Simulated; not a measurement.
# Molecular dynamics, with input and output: BH3SClOF (part 1 of 4)

System: BH3SClOF.
Method: RHF/def2-SVP.

It belongs to a series of runs on one base structure; here: dynamics from the highest image of the converged band. Figures and captions count atoms from 1; the log counts them from 0 in places.

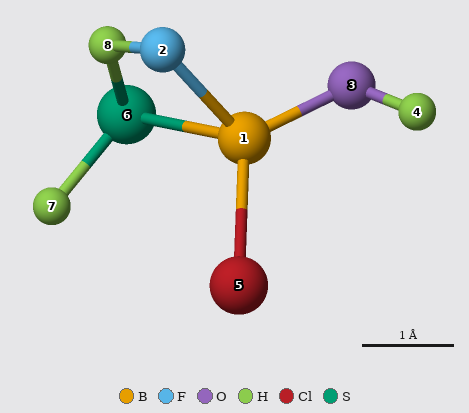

**Figure 1.** The input geometry (ball-and-stick view, seen at a tilt; atoms are numbered from 1 in the order of the input). Bond lengths as drawn: B–Cl 1.81 Å, B–F 1.59 Å, B–O 1.35 Å, B–S 2.03 Å, F–H 1.16 Å, H–O 0.94 Å and H–S 1.34 to 1.62 Å.

### Input
```yaml
crystal:
  periodic: [false, false, false]
  atoms:
    - { symbol: B, position_ang: [-0.016978, 0.276689, -0.002947] }
    - { symbol: F, position_ang: [-0.175866, -0.105669, 1.529966] }
    - { symbol: O, position_ang: [1.22379, -0.037782, -0.440148] }
    - { symbol: H, position_ang: [1.27872, -0.832658, -0.947554] }
    - { symbol: Cl, position_ang: [-1.481095, -0.33383, -0.869463] }
    - { symbol: S, position_ang: [-0.098721, 2.227319, 0.54802] }
    - { symbol: H, position_ang: [-1.418563, 2.405101, 0.447847] }
    - { symbol: H, position_ang: [-0.169689, 1.05063, 1.654083] }
basis:
  gaussian: { orbitals: def2-SVP }
hamiltonian:
  xc: hf
md:
  timestep: 0.5
  n_steps: 200
  ensemble: nve
  temperature: 300.0
  initial_velocities: maxwell_boltzmann
  seed: 6722
```

Run as:
```bash
dft run input.yaml --threads 1 --pin off --max-ram 2048MiB --backend cpu --events-out ev --progress --plain --runs-dir out
```

### Output
```
Engine: dft, aarch64-unknown-linux-gnu
Functional definition: HF
  exchange = exact_x
  correlation = 0
966 factors; integrals over basis functions are off by at most 3.2e-4 eV
mean field evaluation 1: about -28770.5088 eV, gradient 3.8e1 eV
mean field evaluation 2: about -28770.6621 eV, gradient 3.8e1 eV
mean field evaluation 4: about -28773.6692 eV, gradient 2.8e0 eV
mean field evaluation 8: about -28773.7103 eV, gradient 2.1e-1 eV
mean field -28773.71045394 eV, -1057.4143556608 hartree, gradient 4.3e-5 eV, S^2 0.000000; 0 other end points of the search recorded, 0 dependent functions left out
the calculation of the forces begins
reference -28773.71045394 eV, -1057.4143556608 hartree; 29, 29 occupied and 64, 64 virtual orbitals, 966 factors
md step     0: t =     0.00 fs  T =   300.0 K  F+E_penalty+E_count = -28773.71045394 eV  E_kin = 0.232668 eV  conserved = -28773.47778594 eV  (37 SCF iters)
these checks for a lower state are left out or cut short: starts, cluster_reference, orbital_swaps, neighbouring_geometries, increment
966 factors; integrals over basis functions are off by at most 3.2e-4 eV
mean field evaluation 16: about -28773.7063 eV, gradient 1.3e-3 eV
mean field -28773.70627558 eV, -1057.4142021091 hartree, gradient 8.3e-5 eV, S^2 0.000000; 0 other end points of the search recorded, 0 dependent functions left out
the calculation of the forces begins
reference -28773.70627558 eV, -1057.4142021091 hartree; 29, 29 occupied and 64, 64 virtual orbitals, 966 factors
md step     1: t =     0.50 fs  T =   294.8 K  F+E_penalty+E_count = -28773.70627558 eV  E_kin = 0.228600 eV  conserved = -28773.47767569 eV  (35 SCF iters)
[... from here on the SCF iterations and repeated set-up lines of each step are left out, up to the last step ...]
md step     2: t =     1.00 fs  T =   281.9 K  F+E_penalty+E_count = -28773.69589741 eV  E_kin = 0.218602 eV  conserved = -28773.47729519 eV  (35 SCF iters)
md step     3: t =     1.50 fs  T =   268.7 K  F+E_penalty+E_count = -28773.68527217 eV  E_kin = 0.208389 eV  conserved = -28773.47688293 eV  (35 SCF iters)
md step     4: t =     2.00 fs  T =   263.0 K  F+E_penalty+E_count = -28773.68069418 eV  E_kin = 0.203948 eV  conserved = -28773.47674611 eV  (35 SCF iters)
md step     5: t =     2.50 fs  T =   267.3 K  F+E_penalty+E_count = -28773.68425454 eV  E_kin = 0.207275 eV  conserved = -28773.47697971 eV  (35 SCF iters)
md step     6: t =     3.00 fs  T =   277.3 K  F+E_penalty+E_count = -28773.69245951 eV  E_kin = 0.215090 eV  conserved = -28773.47736956 eV  (35 SCF iters)
md step     7: t =     3.50 fs  T =   285.9 K  F+E_penalty+E_count = -28773.69936425 eV  E_kin = 0.221759 eV  conserved = -28773.47760568 eV  (35 SCF iters)
md step     8: t =     4.00 fs  T =   288.4 K  F+E_penalty+E_count = -28773.70122565 eV  E_kin = 0.223686 eV  conserved = -28773.47753959 eV  (35 SCF iters)
md step     9: t =     4.50 fs  T =   285.8 K  F+E_penalty+E_count = -28773.69888240 eV  E_kin = 0.221640 eV  conserved = -28773.47724257 eV  (35 SCF iters)
md step    10: t =     5.00 fs  T =   283.6 K  F+E_penalty+E_count = -28773.69683550 eV  E_kin = 0.219937 eV  conserved = -28773.47689881 eV  (34 SCF iters)
md step    11: t =     5.50 fs  T =   288.6 K  F+E_penalty+E_count = -28773.70048348 eV  E_kin = 0.223795 eV  conserved = -28773.47668831 eV  (35 SCF iters)
md step    12: t =     6.00 fs  T =   305.0 K  F+E_penalty+E_count = -28773.71330630 eV  E_kin = 0.236578 eV  conserved = -28773.47672857 eV  (35 SCF iters)
md step    13: t =     6.50 fs  T =   332.6 K  F+E_penalty+E_count = -28773.73501370 eV  E_kin = 0.257961 eV  conserved = -28773.47705317 eV  (34 SCF iters)
md step    14: t =     7.00 fs  T =   365.5 K  F+E_penalty+E_count = -28773.76107831 eV  E_kin = 0.283485 eV  conserved = -28773.47759298 eV  (35 SCF iters)
md step    15: t =     7.50 fs  T =   394.3 K  F+E_penalty+E_count = -28773.78395872 eV  E_kin = 0.305808 eV  conserved = -28773.47815046 eV  (35 SCF iters)
md step    16: t =     8.00 fs  T =   409.9 K  F+E_penalty+E_count = -28773.79628244 eV  E_kin = 0.317869 eV  conserved = -28773.47841387 eV  (35 SCF iters)
md step    17: t =     8.50 fs  T =   409.3 K  F+E_penalty+E_count = -28773.79555104 eV  E_kin = 0.317457 eV  conserved = -28773.47809385 eV  (35 SCF iters)
md step    18: t =     9.00 fs  T =   400.9 K  F+E_penalty+E_count = -28773.78811655 eV  E_kin = 0.310914 eV  conserved = -28773.47720282 eV  (35 SCF iters)
md step    19: t =     9.50 fs  T =   402.4 K  F+E_penalty+E_count = -28773.78837881 eV  E_kin = 0.312120 eV  conserved = -28773.47625895 eV  (35 SCF iters)
md step    20: t =    10.00 fs  T =   431.6 K  F+E_penalty+E_count = -28773.81072865 eV  E_kin = 0.334704 eV  conserved = -28773.47602426 eV  (35 SCF iters)
md step    21: t =    10.50 fs  T =   492.2 K  F+E_penalty+E_count = -28773.85850547 eV  E_kin = 0.381701 eV  conserved = -28773.47680488 eV  (56 SCF iters)
md step    22: t =    11.00 fs  T =   569.6 K  F+E_penalty+E_count = -28773.91984711 eV  E_kin = 0.441759 eV  conserved = -28773.47808819 eV  (35 SCF iters)
md step    23: t =    11.50 fs  T =   639.9 K  F+E_penalty+E_count = -28773.97527014 eV  E_kin = 0.496243 eV  conserved = -28773.47902712 eV  (34 SCF iters)
md step    24: t =    12.00 fs  T =   684.7 K  F+E_penalty+E_count = -28774.01019583 eV  E_kin = 0.531038 eV  conserved = -28773.47915777 eV  (33 SCF iters)
md step    25: t =    12.50 fs  T =   700.9 K  F+E_penalty+E_count = -28774.02218671 eV  E_kin = 0.543600 eV  conserved = -28773.47858650 eV  (35 SCF iters)
md step    26: t =    13.00 fs  T =   698.9 K  F+E_penalty+E_count = -28774.01975897 eV  E_kin = 0.542049 eV  conserved = -28773.47771036 eV  (35 SCF iters)
md step    27: t =    13.50 fs  T =   695.7 K  F+E_penalty+E_count = -28774.01648299 eV  E_kin = 0.539566 eV  conserved = -28773.47691707 eV  (34 SCF iters)
md step    28: t =    14.00 fs  T =   707.1 K  F+E_penalty+E_count = -28774.02487074 eV  E_kin = 0.548409 eV  conserved = -28773.47646222 eV  (35 SCF iters)
md step    29: t =    14.50 fs  T =   742.3 K  F+E_penalty+E_count = -28774.05217324 eV  E_kin = 0.575705 eV  conserved = -28773.47646836 eV  (35 SCF iters)
md step    30: t =    15.00 fs  T =   801.2 K  F+E_penalty+E_count = -28774.09834272 eV  E_kin = 0.621396 eV  conserved = -28773.47694672 eV  (35 SCF iters)
md step    31: t =    15.50 fs  T =   874.4 K  F+E_penalty+E_count = -28774.15592741 eV  E_kin = 0.678133 eV  conserved = -28773.47779463 eV  (35 SCF iters)
md step    32: t =    16.00 fs  T =   945.3 K  F+E_penalty+E_count = -28774.21192573 eV  E_kin = 0.733158 eV  conserved = -28773.47876822 eV  (35 SCF iters)
md step    33: t =    16.50 fs  T =   996.0 K  F+E_penalty+E_count = -28774.25191139 eV  E_kin = 0.772450 eV  conserved = -28773.47946091 eV  (34 SCF iters)
md step    34: t =    17.00 fs  T =  1015.0 K  F+E_penalty+E_count = -28774.26653161 eV  E_kin = 0.787165 eV  conserved = -28773.47936673 eV  (34 SCF iters)
md step    35: t =    17.50 fs  T =  1006.7 K  F+E_penalty+E_count = -28774.25898169 eV  E_kin = 0.780777 eV  conserved = -28773.47820423 eV  (34 SCF iters)
md step    36: t =    18.00 fs  T =   995.0 K  F+E_penalty+E_count = -28774.24818428 eV  E_kin = 0.771646 eV  conserved = -28773.47653811 eV  (34 SCF iters)
md step    37: t =    18.50 fs  T =  1010.1 K  F+E_penalty+E_count = -28774.25922054 eV  E_kin = 0.783376 eV  conserved = -28773.47584408 eV  (34 SCF iters)
md step    38: t =    19.00 fs  T =  1063.6 K  F+E_penalty+E_count = -28774.30191190 eV  E_kin = 0.824909 eV  conserved = -28773.47700254 eV  (34 SCF iters)
md step    39: t =    19.50 fs  T =  1134.7 K  F+E_penalty+E_count = -28774.35896716 eV  E_kin = 0.880005 eV  conserved = -28773.47896228 eV  (34 SCF iters)
md step    40: t =    20.00 fs  T =  1187.5 K  F+E_penalty+E_count = -28774.40096475 eV  E_kin = 0.920974 eV  conserved = -28773.47999087 eV  (34 SCF iters)
md step    41: t =    20.50 fs  T =  1201.5 K  F+E_penalty+E_count = -28774.41139978 eV  E_kin = 0.931858 eV  conserved = -28773.47954199 eV  (33 SCF iters)
md step    42: t =    21.00 fs  T =  1183.1 K  F+E_penalty+E_count = -28774.39583120 eV  E_kin = 0.917581 eV  conserved = -28773.47825044 eV  (33 SCF iters)
md step    43: t =    21.50 fs  T =  1155.9 K  F+E_penalty+E_count = -28774.37340449 eV  E_kin = 0.896434 eV  conserved = -28773.47697097 eV  (35 SCF iters)
md step    44: t =    22.00 fs  T =  1144.5 K  F+E_penalty+E_count = -28774.36387454 eV  E_kin = 0.887631 eV  conserved = -28773.47624393 eV  (35 SCF iters)
md step    45: t =    22.50 fs  T =  1163.6 K  F+E_penalty+E_count = -28774.37873125 eV  E_kin = 0.902463 eV  conserved = -28773.47626847 eV  (35 SCF iters)
md step    46: t =    23.00 fs  T =  1212.9 K  F+E_penalty+E_count = -28774.41765634 eV  E_kin = 0.940647 eV  conserved = -28773.47700948 eV  (35 SCF iters)
md step    47: t =    23.50 fs  T =  1277.5 K  F+E_penalty+E_count = -28774.46903736 eV  E_kin = 0.990798 eV  conserved = -28773.47823965 eV  (34 SCF iters)
md step    48: t =    24.00 fs  T =  1333.7 K  F+E_penalty+E_count = -28774.51390058 eV  E_kin = 1.034402 eV  conserved = -28773.47949837 eV  (34 SCF iters)
md step    49: t =    24.50 fs  T =  1358.5 K  F+E_penalty+E_count = -28774.53364519 eV  E_kin = 1.053576 eV  conserved = -28773.48006902 eV  (34 SCF iters)
md step    50: t =    25.00 fs  T =  1343.6 K  F+E_penalty+E_count = -28774.52130755 eV  E_kin = 1.042063 eV  conserved = -28773.47924487 eV  (33 SCF iters)
md step    51: t =    25.50 fs  T =  1307.8 K  F+E_penalty+E_count = -28774.49144037 eV  E_kin = 1.014282 eV  conserved = -28773.47715833 eV  (35 SCF iters)
md step    52: t =    26.00 fs  T =  1290.5 K  F+E_penalty+E_count = -28774.47633650 eV  E_kin = 1.000866 eV  conserved = -28773.47547056 eV  (34 SCF iters)
md step    53: t =    26.50 fs  T =  1321.4 K  F+E_penalty+E_count = -28774.50086908 eV  E_kin = 1.024837 eV  conserved = -28773.47603236 eV  (35 SCF iters)
md step    54: t =    27.00 fs  T =  1390.3 K  F+E_penalty+E_count = -28774.55659324 eV  E_kin = 1.078230 eV  conserved = -28773.47836361 eV  (56 SCF iters)
md step    55: t =    27.50 fs  T =  1455.1 K  F+E_penalty+E_count = -28774.60870767 eV  E_kin = 1.128540 eV  conserved = -28773.48016809 eV  (35 SCF iters)
md step    56: t =    28.00 fs  T =  1481.0 K  F+E_penalty+E_count = -28774.62874627 eV  E_kin = 1.148583 eV  conserved = -28773.48016340 eV  (34 SCF iters)
md step    57: t =    28.50 fs  T =  1464.5 K  F+E_penalty+E_count = -28774.61466527 eV  E_kin = 1.135833 eV  conserved = -28773.47883251 eV  (35 SCF iters)
md step    58: t =    29.00 fs  T =  1428.8 K  F+E_penalty+E_count = -28774.58540072 eV  E_kin = 1.108154 eV  conserved = -28773.47724716 eV  (35 SCF iters)
md step    59: t =    29.50 fs  T =  1404.0 K  F+E_penalty+E_count = -28774.56502827 eV  E_kin = 1.088854 eV  conserved = -28773.47617467 eV  (35 SCF iters)
md step    60: t =    30.00 fs  T =  1411.1 K  F+E_penalty+E_count = -28774.57032497 eV  E_kin = 1.094377 eV  conserved = -28773.47594812 eV  (35 SCF iters)
md step    61: t =    30.50 fs  T =  1454.8 K  F+E_penalty+E_count = -28774.60489043 eV  E_kin = 1.128283 eV  conserved = -28773.47660715 eV  (35 SCF iters)
md step    62: t =    31.00 fs  T =  1521.9 K  F+E_penalty+E_count = -28774.65832514 eV  E_kin = 1.180361 eV  conserved = -28773.47796453 eV  (35 SCF iters)
md step    63: t =    31.50 fs  T =  1586.0 K  F+E_penalty+E_count = -28774.70955446 eV  E_kin = 1.230022 eV  conserved = -28773.47953233 eV  (35 SCF iters)
md step    64: t =    32.00 fs  T =  1617.8 K  F+E_penalty+E_count = -28774.73516297 eV  E_kin = 1.254725 eV  conserved = -28773.48043808 eV  (35 SCF iters)
md step    65: t =    32.50 fs  T =  1603.4 K  F+E_penalty+E_count = -28774.72322153 eV  E_kin = 1.243503 eV  conserved = -28773.47971829 eV  (34 SCF iters)
md step    66: t =    33.00 fs  T =  1559.7 K  F+E_penalty+E_count = -28774.68699144 eV  E_kin = 1.209618 eV  conserved = -28773.47737387 eV  (35 SCF iters)
md step    67: t =    33.50 fs  T =  1531.2 K  F+E_penalty+E_count = -28774.66281437 eV  E_kin = 1.187516 eV  conserved = -28773.47529818 eV  (35 SCF iters)
md step    68: t =    34.00 fs  T =  1554.6 K  F+E_penalty+E_count = -28774.68140818 eV  E_kin = 1.205680 eV  conserved = -28773.47572834 eV  (35 SCF iters)
md step    69: t =    34.50 fs  T =  1622.2 K  F+E_penalty+E_count = -28774.73639834 eV  E_kin = 1.258148 eV  conserved = -28773.47825039 eV  (35 SCF iters)
md step    70: t =    35.00 fs  T =  1688.9 K  F+E_penalty+E_count = -28774.79014941 eV  E_kin = 1.309814 eV  conserved = -28773.48033550 eV  (35 SCF iters)
md step    71: t =    35.50 fs  T =  1713.9 K  F+E_penalty+E_count = -28774.80977120 eV  E_kin = 1.329264 eV  conserved = -28773.48050763 eV  (35 SCF iters)
md step    72: t =    36.00 fs  T =  1690.5 K  F+E_penalty+E_count = -28774.79029126 eV  E_kin = 1.311049 eV  conserved = -28773.47924205 eV  (35 SCF iters)
md step    73: t =    36.50 fs  T =  1640.6 K  F+E_penalty+E_count = -28774.74993026 eV  E_kin = 1.272355 eV  conserved = -28773.47757559 eV  (35 SCF iters)
md step    74: t =    37.00 fs  T =  1595.8 K  F+E_penalty+E_count = -28774.71401573 eV  E_kin = 1.237654 eV  conserved = -28773.47636214 eV  (35 SCF iters)
md step    75: t =    37.50 fs  T =  1580.2 K  F+E_penalty+E_count = -28774.70155027 eV  E_kin = 1.225560 eV  conserved = -28773.47599030 eV  (35 SCF iters)
md step    76: t =    38.00 fs  T =  1601.3 K  F+E_penalty+E_count = -28774.71843272 eV  E_kin = 1.241878 eV  conserved = -28773.47655461 eV  (35 SCF iters)
md step    77: t =    38.50 fs  T =  1647.6 K  F+E_penalty+E_count = -28774.75573153 eV  E_kin = 1.277819 eV  conserved = -28773.47791301 eV  (35 SCF iters)
md step    78: t =    39.00 fs  T =  1692.6 K  F+E_penalty+E_count = -28774.79232039 eV  E_kin = 1.312738 eV  conserved = -28773.47958271 eV  (35 SCF iters)
md step    79: t =    39.50 fs  T =  1705.3 K  F+E_penalty+E_count = -28774.80321217 eV  E_kin = 1.322594 eV  conserved = -28773.48061769 eV  (35 SCF iters)
md step    80: t =    40.00 fs  T =  1669.3 K  F+E_penalty+E_count = -28774.77455811 eV  E_kin = 1.294629 eV  conserved = -28773.47992947 eV  (35 SCF iters)
md step    81: t =    40.50 fs  T =  1601.0 K  F+E_penalty+E_count = -28774.71913907 eV  E_kin = 1.241653 eV  conserved = -28773.47748569 eV  (35 SCF iters)
md step    82: t =    41.00 fs  T =  1546.5 K  F+E_penalty+E_count = -28774.67467213 eV  E_kin = 1.199382 eV  conserved = -28773.47529052 eV  (35 SCF iters)
md step    83: t =    41.50 fs  T =  1544.7 K  F+E_penalty+E_count = -28774.67365628 eV  E_kin = 1.198037 eV  conserved = -28773.47561974 eV  (35 SCF iters)
md step    84: t =    42.00 fs  T =  1590.3 K  F+E_penalty+E_count = -28774.71133964 eV  E_kin = 1.233341 eV  conserved = -28773.47799821 eV  (35 SCF iters)
md step    85: t =    42.50 fs  T =  1640.4 K  F+E_penalty+E_count = -28774.75217199 eV  E_kin = 1.272200 eV  conserved = -28773.47997157 eV  (35 SCF iters)
md step    86: t =    43.00 fs  T =  1656.4 K  F+E_penalty+E_count = -28774.76480071 eV  E_kin = 1.284664 eV  conserved = -28773.48013700 eV  (35 SCF iters)
md step    87: t =    43.50 fs  T =  1631.1 K  F+E_penalty+E_count = -28774.74393066 eV  E_kin = 1.264977 eV  conserved = -28773.47895330 eV  (36 SCF iters)
md step    88: t =    44.00 fs  T =  1584.3 K  F+E_penalty+E_count = -28774.70612439 eV  E_kin = 1.228746 eV  conserved = -28773.47737806 eV  (38 SCF iters)
md step    89: t =    44.50 fs  T =  1546.1 K  F+E_penalty+E_count = -28774.67525575 eV  E_kin = 1.199073 eV  conserved = -28773.47618231 eV  (39 SCF iters)
md step    90: t =    45.00 fs  T =  1539.9 K  F+E_penalty+E_count = -28774.67001446 eV  E_kin = 1.194246 eV  conserved = -28773.47576838 eV  (39 SCF iters)
md step    91: t =    45.50 fs  T =  1573.9 K  F+E_penalty+E_count = -28774.69690984 eV  E_kin = 1.220631 eV  conserved = -28773.47627907 eV  (39 SCF iters)
md step    92: t =    46.00 fs  T =  1637.9 K  F+E_penalty+E_count = -28774.74786170 eV  E_kin = 1.270252 eV  conserved = -28773.47761018 eV  (39 SCF iters)
md step    93: t =    46.50 fs  T =  1705.8 K  F+E_penalty+E_count = -28774.80224072 eV  E_kin = 1.322949 eV  conserved = -28773.47929155 eV  (39 SCF iters)
md step    94: t =    47.00 fs  T =  1746.6 K  F+E_penalty+E_count = -28774.83498412 eV  E_kin = 1.354619 eV  conserved = -28773.48036499 eV  (39 SCF iters)
md step    95: t =    47.50 fs  T =  1743.2 K  F+E_penalty+E_count = -28774.83170138 eV  E_kin = 1.351950 eV  conserved = -28773.47975094 eV  (39 SCF iters)
md step    96: t =    48.00 fs  T =  1710.3 K  F+E_penalty+E_count = -28774.80391536 eV  E_kin = 1.326423 eV  conserved = -28773.47749261 eV  (38 SCF iters)
md step    97: t =    48.50 fs  T =  1690.1 K  F+E_penalty+E_count = -28774.78637678 eV  E_kin = 1.310792 eV  conserved = -28773.47558471 eV  (38 SCF iters)
md step    98: t =    49.00 fs  T =  1716.6 K  F+E_penalty+E_count = -28774.80736980 eV  E_kin = 1.331337 eV  conserved = -28773.47603293 eV  (38 SCF iters)
md step    99: t =    49.50 fs  T =  1782.3 K  F+E_penalty+E_count = -28774.86048265 eV  E_kin = 1.382297 eV  conserved = -28773.47818517 eV  (38 SCF iters)
md step   100: t =    50.00 fs  T =  1848.3 K  F+E_penalty+E_count = -28774.91331335 eV  E_kin = 1.433452 eV  conserved = -28773.47986136 eV  (38 SCF iters)
md step   101: t =    50.50 fs  T =  1880.9 K  F+E_penalty+E_count = -28774.93874083 eV  E_kin = 1.458719 eV  conserved = -28773.48002157 eV  (37 SCF iters)
md step   102: t =    51.00 fs  T =  1873.5 K  F+E_penalty+E_count = -28774.93203138 eV  E_kin = 1.452992 eV  conserved = -28773.47903924 eV  (37 SCF iters)
md step   103: t =    51.50 fs  T =  1842.7 K  F+E_penalty+E_count = -28774.90681603 eV  E_kin = 1.429112 eV  conserved = -28773.47770396 eV  (39 SCF iters)
md step   104: t =    52.00 fs  T =  1813.7 K  F+E_penalty+E_count = -28774.88325593 eV  E_kin = 1.406623 eV  conserved = -28773.47663266 eV  (38 SCF iters)
md step   105: t =    52.50 fs  T =  1807.3 K  F+E_penalty+E_count = -28774.87786720 eV  E_kin = 1.401647 eV  conserved = -28773.47622070 eV  (38 SCF iters)
md step   106: t =    53.00 fs  T =  1831.4 K  F+E_penalty+E_count = -28774.89702229 eV  E_kin = 1.420387 eV  conserved = -28773.47663520 eV  (37 SCF iters)
md step   107: t =    53.50 fs  T =  1877.8 K  F+E_penalty+E_count = -28774.93413782 eV  E_kin = 1.456325 eV  conserved = -28773.47781302 eV  (38 SCF iters)
```

The run behind this (8 atoms in its input) took 4.7 min on one thread of Arm Neoverse V2, with a peak memory of 0.17 GiB. The host was shared with other jobs. The program was a development build.
